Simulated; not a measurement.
**C₇H₁₈O₄Ti: geometry relaxation (part 2 of 4)**

Continued. System: C₇H₁₈O₄Ti (Ti(OtBu)(OMe)3). Method: RKS PBE-D4/def2-SVP. The geometry: GFN2-xTB start.

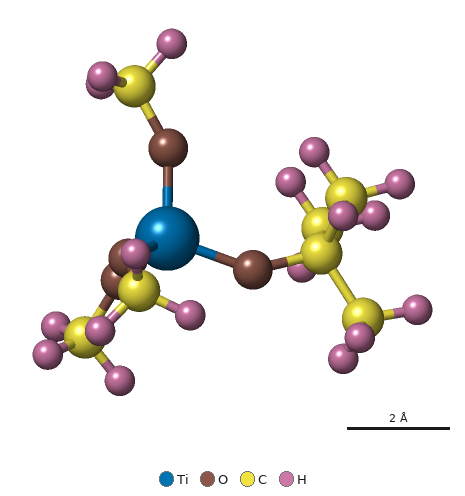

Figure 1. The geometry at step 10 of the log (ball-and-stick view, seen on its broad side).

### Trajectory as extended XYZ, continued
```
30
Properties=species:S:1:pos:R:3:forces:R:3 step=4 energy=-38823.08756
Ti   -0.1742    0.3661   -0.9951   -0.0040   0.0794  -0.0553
O    -0.1786    0.0562    0.7817   -0.1355  -0.3559  -0.0392
C     0.4350   -0.7942    1.7541   -0.0879   0.1270   0.5323
C     1.8388   -0.2367    1.9885    0.2873  -0.1757  -0.1653
C    -0.3751   -0.7143    3.0487   -0.2281   0.1681   0.0939
C     0.4420   -2.2520    1.2680    0.1326   0.2156  -0.5805
H     2.4204   -0.8718    2.6864    0.0232   0.0104   0.0211
H     2.3656   -0.2034    1.0141    0.1474   0.0227   0.0207
H     1.7931    0.7930    2.3999   -0.0421  -0.0636  -0.0430
H    -0.4080    0.3304    3.4149   -0.0360   0.0194   0.0527
H     0.0760   -1.3525    3.8367   -0.0254   0.0345  -0.0351
H    -1.4147   -1.0521    2.8696   -0.0353  -0.0130   0.0409
H     1.0079   -2.2950    0.3154    0.0108  -0.1562  -0.0764
H    -0.5939   -2.5962    1.0696    0.0360   0.0213   0.0191
H     0.9194   -2.9523    1.9811   -0.0013   0.1206   0.1046
O     1.3769   -0.1424   -1.7784   -0.0644   0.0118  -0.0498
C     1.9070   -0.0866   -3.0733    0.1051  -0.0404  -0.0202
H     1.3217   -0.7182   -3.7835    0.0088   0.0143   0.0322
H     2.9574   -0.4606   -3.0766   -0.0379   0.0092   0.0099
H     1.9207    0.9555   -3.4744   -0.0105  -0.0324   0.0421
O    -0.4573    2.1260   -1.2688    0.0028  -0.0382   0.0518
C    -0.6574    3.3006   -0.5370    0.0273   0.0029   0.0137
H    -0.9956    3.0837    0.5041    0.0016   0.0286  -0.0155
H    -1.4243    3.9431   -1.0277    0.0012  -0.0121   0.0183
H     0.2858    3.8923   -0.4718   -0.0328   0.0046  -0.0071
O    -1.5237   -0.5246   -1.8078   -0.0324   0.0236   0.0682
C    -2.9141   -0.4180   -1.8895   -0.0320   0.0005  -0.0222
H    -3.3936   -0.4676   -0.8818    0.0092  -0.0090  -0.0314
H    -3.3332   -1.2514   -2.4997    0.0111   0.0186   0.0028
H    -3.2239    0.5431   -2.3672    0.0011  -0.0366   0.0167
30
Properties=species:S:1:pos:R:3:forces:R:3 step=5 energy=-38823.15033
Ti   -0.2385    0.3739   -0.9947   -0.0592  -0.0305  -0.0135
O    -0.1803    0.0155    0.7692   -0.0079   0.0594  -0.0549
C     0.4570   -0.7908    1.7550    0.0844  -0.0417   0.0344
C     1.8802   -0.2487    1.9810   -0.0567  -0.0026  -0.0353
C    -0.3766   -0.6957    3.0410   -0.0011  -0.0063  -0.0045
C     0.4998   -2.2391    1.2361    0.0102   0.0320  -0.0071
H     2.4327   -0.8686    2.7147    0.0107  -0.0108   0.0164
H     2.4424   -0.2480    1.0253   -0.0074  -0.0162  -0.0047
H     1.8428    0.7914    2.3636   -0.0140  -0.0024  -0.0186
H    -0.4276    0.3543    3.3922   -0.0039   0.0006  -0.0117
H     0.0677   -1.3136    3.8470    0.0012  -0.0003   0.0127
H    -1.4099   -1.0508    2.8556   -0.0001   0.0040  -0.0029
H     1.0715   -2.2885    0.2862   -0.0037   0.0089   0.0221
H    -0.5283   -2.6050    1.0431   -0.0082  -0.0011  -0.0129
H     0.9787   -2.9159    1.9713    0.0173  -0.0121   0.0106
O     1.2714   -0.1696   -1.8223    0.0254   0.0006  -0.0237
C     1.9460   -0.1281   -3.0448   -0.0230  -0.0119   0.0228
H     1.4351   -0.7577   -3.8109    0.0158   0.0015   0.0030
H     2.9869   -0.5093   -2.9334   -0.0120  -0.0087   0.0260
H     2.0093    0.9112   -3.4436    0.0075   0.0058  -0.0052
O    -0.4663    2.1464   -1.2065    0.0082  -0.0126   0.0164
C    -0.6461    3.3363   -0.4996   -0.0055   0.0100  -0.0036
H    -0.9157    3.1480    0.5662    0.0072   0.0020   0.0030
H    -1.4578    3.9463   -0.9587    0.0022   0.0043   0.0137
H     0.2837    3.9511   -0.5125   -0.0101   0.0044  -0.0048
O    -1.6453   -0.4674   -1.7540    0.0063   0.0249   0.0193
C    -3.0273   -0.4247   -1.9273    0.0301  -0.0083   0.0188
H    -3.5669   -0.5339   -0.9565   -0.0075  -0.0068  -0.0064
H    -3.3642   -1.2545   -2.5910    0.0023   0.0104  -0.0045
H    -3.3544    0.5354   -2.3917   -0.0087   0.0037  -0.0050
30
Properties=species:S:1:pos:R:3:forces:R:3 step=7 energy=-38823.15442 accepted=F
Ti   -0.3025    0.3960   -1.0033    0.0628   0.0043   0.0080
O    -0.2084    0.0084    0.7491    0.0324  -0.0592   0.0888
C     0.4708   -0.7883    1.7248   -0.1551   0.0857  -0.0641
C     1.8820   -0.2175    1.9070    0.1018   0.0073   0.0385
C    -0.3420   -0.6952    3.0258    0.0200  -0.0002  -0.0266
C     0.5262   -2.2334    1.2086    0.0171  -0.0506   0.0355
H     2.4480   -0.7838    2.6767   -0.0168   0.0256  -0.0427
H     2.4389   -0.2695    0.9491   -0.0132   0.0068   0.0124
H     1.8318    0.8450    2.2219   -0.0100  -0.0284   0.0006
H    -0.4171    0.3615    3.3526   -0.0003  -0.0161   0.0057
H     0.1321   -1.2835    3.8382   -0.0082   0.0086  -0.0169
H    -1.3684   -1.0809    2.8620    0.0172   0.0088   0.0092
H     1.0870   -2.2737    0.2533    0.0014   0.0007  -0.0148
H    -0.4978   -2.6187    1.0282    0.0111   0.0119   0.0070
H     1.0282   -2.9002    1.9398   -0.0083   0.0068  -0.0194
O     1.1956   -0.1670   -1.8319    0.1602  -0.0032  -0.2108
C     2.0233   -0.2298   -2.9576    0.0336   0.0249   0.0854
H     1.5826   -0.8746   -3.7557    0.0057   0.0040   0.0655
H     3.0240   -0.6583   -2.6910   -0.1898   0.0751  -0.0189
H     2.1977    0.7816   -3.4043   -0.0192  -0.0991   0.0953
O    -0.5043    2.1770   -1.1518   -0.0172   0.0413  -0.0022
C    -0.6762    3.3601   -0.4332   -0.0307   0.1886   0.1321
H    -0.7268    3.1656    0.6768    0.0137   0.0975  -0.3524
H    -1.6271    3.8782   -0.7438    0.3151  -0.1354   0.1293
H     0.1781    4.0674   -0.6265   -0.2810  -0.1812   0.0854
O    -1.7379   -0.4049   -1.7364   -0.0486  -0.0465  -0.0287
C    -3.1092   -0.3903   -1.9672   -0.1416  -0.0271  -0.0078
H    -3.6863   -0.6513   -1.0405    0.0933   0.0431  -0.1684
H    -3.3863   -1.1368   -2.7565    0.0426   0.1353   0.1355
H    -3.4562    0.6169   -2.3143    0.0121  -0.1295   0.0394
30
Properties=species:S:1:pos:R:3:forces:R:3 step=8 energy=-38823.15993
Ti   -0.2699    0.3867   -0.9951   -0.0365   0.0063   0.0227
O    -0.1890    0.0085    0.7630   -0.1502   0.1268  -0.1593
C     0.4609   -0.7901    1.7421    0.1101  -0.0130  -0.0784
C     1.8793   -0.2318    1.9326    0.0398  -0.0357   0.0698
C    -0.3616   -0.6941    3.0325    0.0087  -0.0126   0.0266
C     0.5116   -2.2347    1.2204    0.0237  -0.0379   0.0489
H     2.4412   -0.8153    2.6897    0.0211   0.0027   0.0085
H     2.4346   -0.2713    0.9735   -0.0232   0.0015   0.0060
H     1.8357    0.8241    2.2672   -0.0060   0.0024   0.0000
H    -0.4280    0.3598    3.3677   -0.0003   0.0072   0.0034
H     0.0975   -1.2938    3.8438   -0.0018  -0.0047   0.0136
H    -1.3898   -1.0672    2.8558   -0.0066   0.0016   0.0092
H     1.0799   -2.2759    0.2689   -0.0041   0.0077   0.0052
H    -0.5139   -2.6096    1.0305   -0.0084  -0.0066   0.0004
H     1.0023   -2.9066    1.9531    0.0017  -0.0237  -0.0034
O     1.2334   -0.1651   -1.8242    0.0336  -0.0056  -0.0296
C     1.9896   -0.1835   -2.9965   -0.0709   0.0232   0.0236
H     1.5101   -0.8179   -3.7783    0.0126  -0.0044  -0.0009
H     3.0056   -0.5955   -2.8030    0.0140  -0.0124   0.0222
H     2.1150    0.8413   -3.4185    0.0149  -0.0084  -0.0021
O    -0.4839    2.1651   -1.1696    0.0026  -0.0100  -0.0082
C    -0.6583    3.3534   -0.4595   -0.0008  -0.0259   0.0117
H    -0.8076    3.1633    0.6296    0.0051   0.0100   0.0029
H    -1.5447    3.9134   -0.8366   -0.0027  -0.0011   0.0041
H     0.2292    4.0177   -0.5724    0.0040   0.0071  -0.0013
O    -1.6944   -0.4302   -1.7402   -0.0110  -0.0055  -0.0093
C    -3.0715   -0.4133   -1.9475    0.0487   0.0321   0.0345
H    -3.6294   -0.6149   -1.0025   -0.0109  -0.0062  -0.0075
H    -3.3681   -1.1944   -2.6842    0.0000  -0.0122  -0.0146
H    -3.4159    0.5720   -2.3424   -0.0072  -0.0028   0.0014
30
Properties=species:S:1:pos:R:3:forces:R:3 step=10 energy=-38823.16609
Ti   -0.3077    0.3964   -1.0053    0.0390  -0.0076   0.0090
O    -0.2235    0.0162    0.7501    0.0030  -0.0286   0.0282
C     0.4625   -0.7793    1.7174   -0.0382   0.0345  -0.0138
C     1.8773   -0.2073    1.8943    0.0122   0.0000   0.0067
C    -0.3382   -0.6909    3.0246   -0.0021  -0.0020   0.0174
C     0.5204   -2.2261    1.2011    0.0029  -0.0132   0.0081
H     2.4495   -0.7824    2.6510    0.0027   0.0123  -0.0172
H     2.4250   -0.2452    0.9309   -0.0090  -0.0020   0.0008
H     1.8266    0.8505    2.2231   -0.0059  -0.0138   0.0041
H    -0.4099    0.3633    3.3598    0.0058  -0.0048  -0.0034
H     0.1427   -1.2833    3.8294   -0.0016   0.0012  -0.0055
H    -1.3672   -1.0740    2.8725    0.0140   0.0000  -0.0083
H     1.0717   -2.2641    0.2397    0.0011   0.0040  -0.0013
H    -0.5035   -2.6157    1.0298    0.0058   0.0095   0.0080
H     1.0318   -2.8909    1.9269   -0.0038   0.0061  -0.0095
O     1.1996   -0.1681   -1.8159    0.0356   0.0181  -0.0947
C     2.0202   -0.2320   -2.9423    0.0332  -0.0148   0.0834
H     1.5718   -0.8705   -3.7393   -0.0012   0.0029   0.0115
H     3.0114   -0.6714   -2.6756   -0.0609   0.0295  -0.0262
H     2.2056    0.7791   -3.3778   -0.0087  -0.0322   0.0255
O    -0.5103    2.1773   -1.1599   -0.0115   0.0226  -0.0073
C    -0.6642    3.3547   -0.4277   -0.0140   0.0677   0.0578
H    -0.7126    3.1548    0.6726    0.0073   0.0185  -0.1075
H    -1.6018    3.8870   -0.7231    0.0895  -0.0480   0.0323
H     0.1892    4.0521   -0.6128   -0.0728  -0.0513   0.0185
O    -1.7341   -0.4130   -1.7505   -0.0297  -0.0101  -0.0088
C    -3.1074   -0.4024   -1.9722   -0.0607  -0.0282  -0.0146
H    -3.6760   -0.6852   -1.0517    0.0413   0.0184  -0.0585
H    -3.3823   -1.1338   -2.7707    0.0138   0.0519   0.0494
H    -3.4668    0.6041   -2.2985    0.0128  -0.0408   0.0162
30
Properties=species:S:1:pos:R:3:forces:R:3 step=11 energy=-38823.16778
Ti   -0.3152    0.3946   -1.0075    0.0248  -0.0056  -0.0088
O    -0.2370    0.0161    0.7486    0.0005  -0.0437   0.0645
C     0.4583   -0.7751    1.7144   -0.0193   0.0298  -0.0262
C     1.8715   -0.1960    1.8789    0.0083   0.0017   0.0117
C    -0.3334   -0.6903    3.0279    0.0071   0.0039  -0.0209
C     0.5207   -2.2218    1.1987   -0.0087  -0.0065   0.0065
H     2.4576   -0.7728    2.6234   -0.0003   0.0092  -0.0095
H     2.4066   -0.2243    0.9081   -0.0069   0.0037   0.0032
H     1.8173    0.8586    2.2172    0.0037  -0.0075  -0.0028
H    -0.4049    0.3636    3.3638   -0.0025  -0.0074   0.0019
H     0.1549   -1.2827    3.8284   -0.0037   0.0050  -0.0105
H    -1.3616   -1.0769    2.8798    0.0090   0.0044   0.0045
H     1.0626   -2.2556    0.2318   -0.0022  -0.0012  -0.0004
H    -0.5031   -2.6167    1.0386    0.0128   0.0015   0.0026
H     1.0440   -2.8830    1.9193   -0.0071   0.0062  -0.0080
O     1.1947   -0.1708   -1.8125    0.0225   0.0132  -0.0498
C     2.0291   -0.2442   -2.9264    0.0324  -0.0032   0.0376
H     1.5851   -0.8803   -3.7278    0.0032   0.0006   0.0092
H     3.0141   -0.6902   -2.6485   -0.0584   0.0253  -0.0145
H     2.2268    0.7646   -3.3616   -0.0036  -0.0305   0.0206
O    -0.5178    2.1760   -1.1606   -0.0058   0.0158  -0.0111
C    -0.6620    3.3489   -0.4194   -0.0145   0.0676   0.0634
H    -0.6837    3.1425    0.6803    0.0030   0.0212  -0.0984
H    -1.6092    3.8770   -0.6898    0.0844  -0.0463   0.0262
H     0.1821    4.0528   -0.6202   -0.0652  -0.0503   0.0173
O    -1.7405   -0.4117   -1.7592   -0.0047  -0.0122  -0.0050
C    -3.1134   -0.3995   -1.9806   -0.0745  -0.0135  -0.0111
H    -3.6804   -0.7031   -1.0660    0.0339   0.0152  -0.0543
H    -3.3880   -1.1132   -2.7949    0.0180   0.0461   0.0485
H    -3.4753    0.6133   -2.2840    0.0140  -0.0424   0.0134
30
Properties=species:S:1:pos:R:3:forces:R:3 step=12 energy=-38823.17012
Ti   -0.3341    0.3887   -1.0120    0.0085  -0.0013  -0.0304
O    -0.2682    0.0106    0.7458   -0.0015  -0.0262   0.0304
C     0.4526   -0.7671    1.7042   -0.0565   0.0441  -0.0070
C     1.8605   -0.1676    1.8439    0.0240  -0.0280  -0.0120
C    -0.3224   -0.6858    3.0280    0.0376  -0.0207  -0.0142
C     0.5215   -2.2153    1.1933    0.0166  -0.0082   0.0035
H     2.4761   -0.7437    2.5654   -0.0175   0.0121  -0.0128
H     2.3700   -0.1760    0.8584   -0.0063  -0.0001   0.0228
H     1.7997    0.8817    2.1966   -0.0039  -0.0026  -0.0057
H    -0.3978    0.3670    3.3658    0.0006  -0.0001  -0.0021
H     0.1830   -1.2751    3.8201   -0.0108   0.0096   0.0011
H    -1.3490   -1.0811    2.8943    0.0044   0.0009   0.0026
H     1.0439   -2.2459    0.2152   -0.0039  -0.0049   0.0103
H    -0.5004   -2.6242    1.0562    0.0186   0.0118   0.0024
H     1.0678   -2.8671    1.9055   -0.0070   0.0059  -0.0099
O     1.1829   -0.1768   -1.8027   -0.0052   0.0124   0.0014
C     2.0461   -0.2682   -2.8908    0.0301   0.0014  -0.0169
H     1.6145   -0.9006   -3.7020    0.0049   0.0055   0.0075
H     3.0157   -0.7280   -2.5861   -0.0340   0.0110   0.0022
H     2.2723    0.7353   -3.3237   -0.0067  -0.0239   0.0133
O    -0.5329    2.1719   -1.1599   -0.0033   0.0044   0.0048
C    -0.6548    3.3338   -0.3965   -0.0253   0.0460   0.0447
H    -0.6342    3.1125    0.6993   -0.0011   0.0118  -0.0729
H    -1.6137    3.8598   -0.6233    0.0653  -0.0356   0.0161
H     0.1762    4.0444   -0.6196   -0.0335  -0.0272   0.0123
O    -1.7563   -0.4116   -1.7788    0.0307  -0.0040   0.0120
C    -3.1292   -0.3934   -1.9986   -0.0774   0.0100  -0.0191
H    -3.6934   -0.7376   -1.0973    0.0212   0.0161  -0.0467
H    -3.4025   -1.0717   -2.8426    0.0147   0.0385   0.0458
H    -3.4938    0.6313   -2.2581    0.0166  -0.0587   0.0162
30
Properties=species:S:1:pos:R:3:forces:R:3 step=14 energy=-38823.17214
Ti   -0.3625    0.3807   -1.0238    0.0074  -0.0042  -0.0106
O    -0.3137   -0.0069    0.7345    0.0073  -0.0112  -0.0008
C     0.4428   -0.7573    1.6858    0.0041   0.0068   0.0245
C     1.8434   -0.1315    1.7933    0.0084  -0.0299  -0.0248
C    -0.3036   -0.6766    3.0251   -0.0008  -0.0127   0.0010
C     0.5322   -2.2107    1.1922    0.0106  -0.0116  -0.0034
H     2.4802   -0.6876    2.5125   -0.0234   0.0170  -0.0202
H     2.3364   -0.1453    0.7994   -0.0078   0.0041   0.0290
H     1.7703    0.9214    2.1332   -0.0019  -0.0034  -0.0056
H    -0.3931    0.3787    3.3514   -0.0032   0.0011   0.0015
H     0.2298   -1.2451    3.8144   -0.0075   0.0103  -0.0122
H    -1.3250   -1.0940    2.9190    0.0105   0.0056   0.0043
H     1.0396   -2.2439    0.2061   -0.0072  -0.0034   0.0141
H    -0.4834   -2.6413    1.0768    0.0207   0.0125   0.0035
H     1.1025   -2.8424    1.9040   -0.0104   0.0108  -0.0147
O     1.1631   -0.1839   -1.7958    0.0079   0.0119  -0.0283
C     2.0668   -0.2996   -2.8489    0.0089   0.0022   0.0189
H     1.6526   -0.9244   -3.6748    0.0079   0.0069   0.0104
H     3.0113   -0.7813   -2.5018   -0.0324   0.0152  -0.0133
H     2.3333    0.6973   -3.2739   -0.0064  -0.0280   0.0132
O    -0.5525    2.1673   -1.1522   -0.0055   0.0165   0.0212
C    -0.6453    3.3122   -0.3571   -0.0387  -0.0054   0.0306
H    -0.5839    3.0637    0.7308   -0.0053   0.0127  -0.0558
H    -1.6115    3.8423   -0.5347    0.0517  -0.0284   0.0064
H     0.1762    4.0272   -0.5943   -0.0030  -0.0029   0.0039
O    -1.7817   -0.4085   -1.8081    0.0034   0.0032   0.0089
C    -3.1555   -0.3805   -2.0276   -0.0691   0.0165  -0.0212
H    -3.7193   -0.7794   -1.1487    0.0293   0.0207  -0.0511
H    -3.4265   -1.0081   -2.9111    0.0180   0.0416   0.0573
H    -3.5233    0.6573   -2.2255    0.0266  -0.0744   0.0133
30
Properties=species:S:1:pos:R:3:forces:R:3 step=15 energy=-38823.17307
Ti   -0.3697    0.3744   -1.0274    0.0052   0.0005   0.0080
O    -0.3251   -0.0218    0.7296   -0.0012  -0.0036  -0.0330
C     0.4424   -0.7582    1.6826   -0.0024   0.0245  -0.0063
C     1.8381   -0.1190    1.7769   -0.0090  -0.0212   0.0135
C    -0.2996   -0.6711    3.0236    0.0072  -0.0182   0.0213
C     0.5412   -2.2143    1.1987    0.0069  -0.0041   0.0164
H     2.4782   -0.6567    2.5064   -0.0075   0.0109  -0.0149
H     2.3320   -0.1452    0.7844   -0.0073   0.0000   0.0085
H     1.7560    0.9394    2.0984   -0.0027  -0.0132  -0.0036
H    -0.3998    0.3867    3.3398    0.0041  -0.0073  -0.0049
H     0.2445   -1.2252    3.8158   -0.0122   0.0090  -0.0042
H    -1.3173   -1.1006    2.9282    0.0203   0.0058  -0.0031
H     1.0455   -2.2515    0.2116   -0.0016   0.0015   0.0062
H    -0.4716   -2.6525    1.0894    0.0113   0.0080   0.0042
H     1.1175   -2.8368    1.9133   -0.0042   0.0050  -0.0099
O     1.1558   -0.1872   -1.7995    0.0149   0.0074  -0.0263
C     2.0691   -0.3082   -2.8434    0.0076  -0.0027   0.0303
H     1.6587   -0.9287   -3.6740    0.0043   0.0044   0.0007
H     3.0060   -0.7976   -2.4875   -0.0247   0.0120  -0.0121
H     2.3477    0.6872   -3.2631   -0.0049  -0.0177   0.0042
O    -0.5560    2.1623   -1.1434   -0.0027   0.0112   0.0142
C    -0.6432    3.3012   -0.3396   -0.0231  -0.0073   0.0116
H    -0.5855    3.0442    0.7454   -0.0029   0.0053  -0.0257
H    -1.6050    3.8377   -0.5148    0.0230  -0.0124   0.0022
H     0.1824    4.0133   -0.5697    0.0045   0.0010   0.0022
O    -1.7896   -0.4059   -1.8177   -0.0052  -0.0017   0.0036
C    -3.1630   -0.3706   -2.0398   -0.0460   0.0007  -0.0163
H    -3.7289   -0.7862   -1.1708    0.0196   0.0174  -0.0356
H    -3.4328   -0.9798   -2.9356    0.0126   0.0288   0.0405
H    -3.5279    0.6706   -2.2179    0.0160  -0.0438   0.0084
```

Run time: the PBE-D4/def2-SVP relaxation behind this (30 atoms in its input) took 2.9 min of wall time on 4 threads of Arm Neoverse V2. Launch command: `dft run in.yaml --threads 4 --pin off --events-out ev --progress --plain --max-ram 6963MiB`. The host was shared with other jobs. The program was a development build.
